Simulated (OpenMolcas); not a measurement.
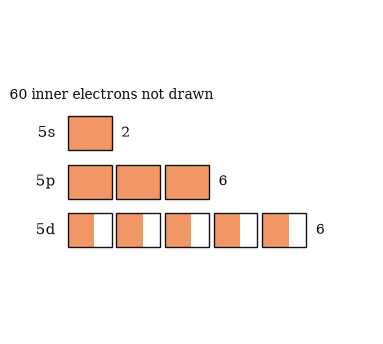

The outer shells of the leading configuration of the lowest level: a box for each of the 2l + 1 orbitals, shaded by the share of the shell that is filled, with the electron count at the right.

**Multiconfigurational calculation for Ir³⁺ complex (part 1 of 2)**

Ir³⁺ with 6 ligands (F; octahedron, 2.058 Å), embedded in K2NaGaF6 by model potentials and point charges, whose field is part of the energies. Computed at this level: state-averaged CASSCF, active space 6 electrons in the shell 5d, basis ANO-RCC-VDZP on the metal and ANO-RCC-VDZP on the ligands, DKH2 scalar Hamiltonian, spin-orbit coupling by RASSI with atomic mean-field integrals (OpenMolcas).

**The input**
```
&GATEWAY
Basis set
Ir.ANO-RCC-VDZP.
Ir1 0.0 0.0 0.0 Angstrom
End of basis
Basis set
F.ANO-RCC-VDZP.
L1 2.058000 0.000000 0.000000 Angstrom
L2 0.000000 2.058000 0.000000 Angstrom
L3 0.000000 0.000000 2.058000 Angstrom
End of basis
Basis set
Na.EMB-AIMP.Barandiaran.6s3p.1s1p.ECP.K2NaGaF6.
PseudoCharge
* 3 symmetry-unique lattice sites within 7.6 angstrom
End of basis
Basis set
K.EMB-AIMP.Barandiaran.0s.0s.ECP.K2NaGaF6.
PseudoCharge
* 16 symmetry-unique lattice sites within 7.6 angstrom
End of basis
Basis set
Na.EMB-AIMP.Barandiaran.0s.0s.ECP.K2NaGaF6.
PseudoCharge
* 4 symmetry-unique lattice sites within 7.6 angstrom
End of basis
Basis set
F.EMB-AIMP.Barandiaran.0s.0s.ECP.K2NaGaF6.
PseudoCharge
* 39 symmetry-unique lattice sites within 7.6 angstrom
End of basis
Basis set
Ga.EMB-AIMP.Barandiaran.0s.0s.ECP.K2NaGaF6.
PseudoCharge
* 6 symmetry-unique lattice sites within 7.6 angstrom
End of basis
Symmetry
XYZ
AngMom=0.0 0.0 0.0
AMFI
RICD
XField
1521 Angstrom 0
* Evjen-weighted lattice charges
&SEWARD
&RASSCF
FileOrb=start.orb
Symmetry=1
Spin=5
nActEl=6 0 0
Inactive=30 34
Ras2=5 0
CIRoot=5 5 1
SDav=5
CIMx=300
Iter=150 100
PrWF=0.3
OrbListing=Nothing
MaxOrb=0
LevShft=1.0
>>> COPY $Project.JobIph JOB001
&RASSCF
FileOrb=start.orb
Symmetry=1
Spin=3
nActEl=6 0 0
Inactive=30 34
Ras2=5 0
CIRoot=45 45 1
SDav=45
CIMx=300
Iter=150 100
PrWF=0.3
OrbListing=Nothing
MaxOrb=0
LevShft=1.0
>>> COPY $Project.JobIph JOB002
&RASSCF
FileOrb=start.orb
Symmetry=1
Spin=1
nActEl=6 0 0
Inactive=30 34
Ras2=5 0
CIRoot=50 50 1
SDav=50
CIMx=300
Iter=150 100
PrWF=0.3
OrbListing=Nothing
MaxOrb=0
LevShft=1.0
>>> COPY $Project.JobIph JOB003
&RASSI
NrOfJobIphs=3 5 45 50
1 2 3 4 5
1 2 3 4 5 6 7 8 9 10 11 12 13 14 15 16 17 18 19 20 21 22 23 24 25 26 27
28 29 30 31 32 33 34 35 36 37 38 39 40 41 42 43 44 45
1 2 3 4 5 6 7 8 9 10 11 12 13 14 15 16 17 18 19 20 21 22 23 24 25 26 27
28 29 30 31 32 33 34 35 36 37 38 39 40 41 42 43 44 45 46 47 48 49 50
IphNames
JOB001
JOB002
JOB003
EJob
SpinOrbit
DIPRint=1.0
SOCoupling=1000.0
Subsets=2
Property=9
'ANGMOM' 1 'ANGMOM' 2 'ANGMOM' 3 'MLTPL  1' 1 'MLTPL  1' 2 'MLTPL  1' 3
'AMFI' 1 'AMFI' 2 'AMFI' 3
SOProperty=3
'ANGMOM' 1 'ANGMOM' 2 'ANGMOM' 3
```

The file start.orb holds starting orbitals from an earlier step. A driver script formed the levels outside the program, from RASSI's spin-orbit matrix and the active-space energies, averaged over the components of each term or state.

Run as:
```bash
OMP_NUM_THREADS=1 MOLCAS_MEM=2457 MOLCAS_PROJECT=a pymolcas a.inp > a.log  # once for each step of the input, in one work folder
```

**Output (extracts)**
```
--- SEWARD ---
Basis set label: IR.ANO-RCC...7S6P4D2F.

      Electronic valence basis set:
      ------------------
      Associated Effective Charge  77.000000 au
      Associated Actual Charge     77.000000 au
      Nuclear Model: Point charge

      Shell  nPrim  nBasis  Cartesian Spherical Contaminant
         s      24       7        X
         p      21       6        X
         d      15       4                 X
         f      11       2                 X
                  Relativistic Douglas-Kroll-Hess integrals:
                    - DKH order of Hamiltonian: 2
                    - DKH order of Properties : 0
                  Atomic mean-field integrals
--- RASSCF ---
Wave function specifications:
      -----------------------------

      Number of closed shell electrons         128
      Number of electrons in active shells       6
      Max number of holes in RAS1 space          0
      Max nr of electrons in RAS3 space          0
      Number of inactive orbitals               64
      Number of active orbitals                  5
      Number of secondary orbitals              98
      Spin quantum number                      2.0
      State symmetry                             1
Orbital specifications:
      -----------------------

      Symmetry species                           1   2
                                                ag  au
      Frozen orbitals                            0   0
      Inactive orbitals                         30  34
      Active orbitals                            5   0
      RAS1 orbitals                              0   0
      RAS2 orbitals                              5   0
      RAS3 orbitals                              0   0
      Secondary orbitals                        46  52
      Deleted orbitals                           0   0
      Number of basis functions                 81  86
      Number of CSFs                             5
      Number of root(s) required                 5
      Iter CI   SX   CI       RASSCF       Energy    max ROT     max BLB   max BLB  Level Ln srch  Step   QN
          iter iter root      energy       change     param      element    value   shift minimum  type update
 Nr of preliminary CI iterations:   1
      Total energies have been shifted. Add               -18000.00 au
        1   1   10    0  -407.92222189    0.00E+00  -8.86E-02   35  41 1  3.08E-01*  1.14   0.00    SX    NO
        2   1   10    0  -408.76378614   -8.42E-01* -8.22E-02   22  42 2  1.25E-01*  0.85   0.00    SX    NO
        3   1   10    0  -408.89830670   -1.35E-01* -4.05E-02   18  36 1  4.19E-02*  0.73   0.00    SX    NO
        4   1    9    0  -408.92073974   -2.24E-02* -2.03E-02   18  36 1  2.27E-02*  0.70   0.00    SX    NO
        5   1    9    0  -408.92579370   -5.05E-03* -1.85E-02   18  36 1  1.25E-02*  0.69   2.00    LS   YES
        6   1    8    0  -408.92747137   -1.68E-03*  3.43E-03   32  38 1 -6.33E-03*  0.68   1.09    QN   YES
        7   1    8    0  -408.92773430   -2.63E-04*  1.92E-03   17  45 2 -2.40E-03*  0.68   1.57    LS   YES
        8   1    8    0  -408.92777378   -3.95E-05* -4.93E-04   17  45 2 -2.10E-03*  0.68   1.01    QN   YES
        9   1    7    0  -408.92779572   -2.19E-05*  5.16E-04   13  38 2 -7.67E-04*  0.68   1.13    QN   YES
       10   1    7    0  -408.92779927   -3.55E-06* -2.68E-04   19  47 2  1.84E-04*  0.68   1.28    QN   YES
       11   1    6    0  -408.92780002   -7.49E-07* -1.05E-04   18  43 2 -9.92E-05   0.68   1.28    QN   YES
       12   1    5    0  -408.92780012   -1.03E-07* -2.87E-05   34  86 2 -2.98E-05   0.68   1.21    QN   YES
       13   1    5    0  -408.92780013   -9.69E-09   7.51E-06   23  43 2 -8.48E-06   0.68   1.25    QN   YES
      Convergence after 13 iterations
       14   1    5    0  -408.92780013   -1.75E-09   7.51E-06   17  42 2  3.38E-06   0.68   1.25    QN   YES
      Natural orbitals and occupation numbers for root  1
      sym 1:   1.000000   1.000000   1.000000   2.000000   1.000000
      Natural orbitals and occupation numbers for root  2
      sym 1:   2.000000   1.000000   1.000000   1.000000   1.000000
      Natural orbitals and occupation numbers for root  3
      sym 1:   1.000000   2.000000   1.000000   1.000000   1.000000
::    RASSCF root number  1 Total energy: -18408.97301260
::    RASSCF root number  2 Total energy: -18408.97301260
::    RASSCF root number  3 Total energy: -18408.97301260
::    RASSCF root number  4 Total energy: -18408.85998143
::    RASSCF root number  5 Total energy: -18408.85998143
--- RASSCF ---
Wave function specifications:
      -----------------------------

      Number of closed shell electrons         128
      Number of electrons in active shells       6
      Max number of holes in RAS1 space          0
      Max nr of electrons in RAS3 space          0
      Number of inactive orbitals               64
      Number of active orbitals                  5
      Number of secondary orbitals              98
      Spin quantum number                      1.0
      State symmetry                             1
Orbital specifications:
      -----------------------

      Symmetry species                           1   2
                                                ag  au
      Frozen orbitals                            0   0
      Inactive orbitals                         30  34
      Active orbitals                            5   0
      RAS1 orbitals                              0   0
      RAS2 orbitals                              5   0
      RAS3 orbitals                              0   0
      Secondary orbitals                        46  52
      Deleted orbitals                           0   0
      Number of basis functions                 81  86
      Number of CSFs                            45
      Number of root(s) required                45
      Iter CI   SX   CI       RASSCF       Energy    max ROT     max BLB   max BLB  Level Ln srch  Step   QN
          iter iter root      energy       change     param      element    value   shift minimum  type update
 Nr of preliminary CI iterations:   1
      Total energies have been shifted. Add               -18000.00 au
        1   1    9    0  -408.82194912    0.00E+00  -9.54E-03   31  37 1 -1.13E-02*  0.69   0.00    SX    NO
        2   1    8    0  -408.82301179   -1.06E-03*  5.96E-03   31  37 1 -5.04E-03*  0.69   0.00    SX    NO
        3   1    8    0  -408.82334414   -3.32E-04*  3.62E-03   27  31 1 -3.05E-03*  0.68   0.00    SX    NO
        4   1    8    0  -408.82345573   -1.12E-04*  2.27E-03   27  31 1 -1.92E-03*  0.68   0.00    SX    NO
        5   1    7    0  -408.82349436   -3.86E-05*  3.25E-03   27  31 1 -1.18E-03*  0.68   2.45    LS   YES
        6   1    6    0  -408.82351520   -2.08E-05* -2.18E-04   22  36 1 -4.12E-04*  0.68   1.01    QN   YES
        7   1    6    0  -408.82351577   -5.64E-07*  2.59E-04   22  36 1 -2.07E-04*  0.68   1.41    QN   YES
        8   1    6    0  -408.82351604   -2.72E-07*  6.79E-05   20  47 2 -5.52E-05   0.68   1.24    QN   YES
        9   1    5    0  -408.82351606   -2.33E-08*  1.22E-05   32  42 2 -1.69E-05   0.68   1.17    QN   YES
       10   1    5    0  -408.82351607   -3.46E-09  -4.37E-06   33  43 2 -7.88E-06   0.68   1.14    QN   YES
      Convergence after 10 iterations
       11   1    5    0  -408.82351607   -7.60E-10  -4.37E-06   22  42 2 -2.02E-06   0.68   1.14    QN   YES
      Natural orbitals and occupation numbers for root  1
      sym 1:   1.751298   1.983080   1.242944   0.771850   0.250828
      Natural orbitals and occupation numbers for root  2
      sym 1:   1.982949   1.752187   1.242163   0.772496   0.250205
      Natural orbitals and occupation numbers for root  3
      sym 1:   1.938717   1.982303   1.055756   0.057270   0.965954
::    RASSCF root number  1 Total energy: -18409.00516177
::    RASSCF root number  2 Total energy: -18409.00516177
::    RASSCF root number  3 Total energy: -18409.00516177
::    RASSCF root number  4 Total energy: -18408.98209354
::    RASSCF root number  5 Total energy: -18408.98209354
::    RASSCF root number  6 Total energy: -18408.98209354
::    RASSCF root number  7 Total energy: -18408.90055923
::    RASSCF root number  8 Total energy: -18408.90055923
::    RASSCF root number  9 Total energy: -18408.90055923
::    RASSCF root number 10 Total energy: -18408.89750917
::    RASSCF root number 11 Total energy: -18408.89750917
::    RASSCF root number 12 Total energy: -18408.89750917
::    RASSCF root number 13 Total energy: -18408.88532239
::    RASSCF root number 14 Total energy: -18408.88532239
::    RASSCF root number 15 Total energy: -18408.88362922
::    RASSCF root number 16 Total energy: -18408.88362922
::    RASSCF root number 17 Total energy: -18408.88362922
::    RASSCF root number 18 Total energy: -18408.87208417
::    RASSCF root number 19 Total energy: -18408.87208417
::    RASSCF root number 20 Total energy: -18408.87208417
::    RASSCF root number 21 Total energy: -18408.83232522
::    RASSCF root number 22 Total energy: -18408.81218819
::    RASSCF root number 23 Total energy: -18408.81218819
::    RASSCF root number 24 Total energy: -18408.81218819
::    RASSCF root number 25 Total energy: -18408.78771563
::    RASSCF root number 26 Total energy: -18408.78771563
::    RASSCF root number 27 Total energy: -18408.77938567
::    RASSCF root number 28 Total energy: -18408.77938567
::    RASSCF root number 29 Total energy: -18408.77938567
::    RASSCF root number 30 Total energy: -18408.77664507
--- RASSCF ---
Wave function specifications:
      -----------------------------

      Number of closed shell electrons         128
      Number of electrons in active shells       6
      Max number of holes in RAS1 space          0
      Max nr of electrons in RAS3 space          0
      Number of inactive orbitals               64
      Number of active orbitals                  5
      Number of secondary orbitals              98
      Spin quantum number                      0.0
      State symmetry                             1
Orbital specifications:
      -----------------------

      Symmetry species                           1   2
                                                ag  au
      Frozen orbitals                            0   0
      Inactive orbitals                         30  34
      Active orbitals                            5   0
      RAS1 orbitals                              0   0
      RAS2 orbitals                              5   0
      RAS3 orbitals                              0   0
      Secondary orbitals                        46  52
      Deleted orbitals                           0   0
      Number of basis functions                 81  86
      Number of CSFs                            50
      Number of root(s) required                50
      Iter CI   SX   CI       RASSCF       Energy    max ROT     max BLB   max BLB  Level Ln srch  Step   QN
          iter iter root      energy       change     param      element    value   shift minimum  type update
 Nr of preliminary CI iterations:   1
      Total energies have been shifted. Add               -18000.00 au
        1   1    8    0  -408.77217902    0.00E+00  -5.16E-03   31  37 1 -5.60E-03*  0.67   0.00    SX    NO
        2   1    8    0  -408.77245876   -2.80E-04*  3.25E-03   27  31 1 -2.74E-03*  0.67   0.00    SX    NO
        3   1    8    0  -408.77254831   -8.96E-05*  2.04E-03   27  31 1 -1.72E-03*  0.67   0.00    SX    NO
        4   1    7    0  -408.77257932   -3.10E-05*  1.31E-03   27  31 1 -1.10E-03*  0.67   0.00    SX    NO
        5   1    7    0  -408.77259050   -1.12E-05*  1.94E-03   27  31 1 -6.98E-04*  0.67   2.50    LS   YES
        6   1    6    0  -408.77259700   -6.49E-06*  1.88E-04   24  36 1 -2.34E-04*  0.67   1.03    QN   YES
        7   1    6    0  -408.77259724   -2.42E-07*  2.21E-04   24  36 1 -1.24E-04*  0.67   1.79    QN   YES
        8   1    5    0  -408.77259737   -1.30E-07* -3.22E-05   34  42 2 -1.90E-05   0.67   1.04    QN   YES
        9   1    5    0  -408.77259737   -4.37E-09  -6.15E-06   33  43 2 -1.02E-05   0.67   1.27    QN   YES
      Convergence after  9 iterations
       10   1    5    0  -408.77259737   -1.07E-09  -6.15E-06   33  43 2 -3.19E-06   0.67   1.27    QN   YES
      Natural orbitals and occupation numbers for root  1
      sym 1:   1.989390   1.989390   1.989390   0.015915   0.015915
      Natural orbitals and occupation numbers for root  2
      sym 1:   1.992780   1.953497   0.051405   1.040863   0.961456
      Natural orbitals and occupation numbers for root  3
      sym 1:   1.992772   1.953037   1.041332   0.960988   0.051871
::    RASSCF root number  1 Total energy: -18409.07936391
::    RASSCF root number  2 Total energy: -18408.97678518
::    RASSCF root number  3 Total energy: -18408.97678518
::    RASSCF root number  4 Total energy: -18408.97678518
::    RASSCF root number  5 Total energy: -18408.93240479
::    RASSCF root number  6 Total energy: -18408.93240479
::    RASSCF root number  7 Total energy: -18408.93240479
::    RASSCF root number  8 Total energy: -18408.86631052
::    RASSCF root number  9 Total energy: -18408.86631052
::    RASSCF root number 10 Total energy: -18408.86631052
::    RASSCF root number 11 Total energy: -18408.86330891
::    RASSCF root number 12 Total energy: -18408.86330891
::    RASSCF root number 13 Total energy: -18408.85893551
::    RASSCF root number 14 Total energy: -18408.83638039
::    RASSCF root number 15 Total energy: -18408.83638039
::    RASSCF root number 16 Total energy: -18408.83638039
::    RASSCF root number 17 Total energy: -18408.83341370
::    RASSCF root number 18 Total energy: -18408.83341370
::    RASSCF root number 19 Total energy: -18408.83341370
::    RASSCF root number 20 Total energy: -18408.83301358
::    RASSCF root number 21 Total energy: -18408.79762504
::    RASSCF root number 22 Total energy: -18408.79762504
::    RASSCF root number 23 Total energy: -18408.77801683
::    RASSCF root number 24 Total energy: -18408.77801683
::    RASSCF root number 25 Total energy: -18408.77801683
::    RASSCF root number 26 Total energy: -18408.75556729
::    RASSCF root number 27 Total energy: -18408.75556729
::    RASSCF root number 28 Total energy: -18408.74228758
::    RASSCF root number 29 Total energy: -18408.73814523
::    RASSCF root number 30 Total energy: -18408.73814523
```

(Continued in part 2.) Outcome of the run: converged.

Timing: the OpenMolcas run behind this (15 atoms in its input) needed 63 s of wall time on one thread of Arm Neoverse V1. The host was shared with other jobs, which can slow a run.
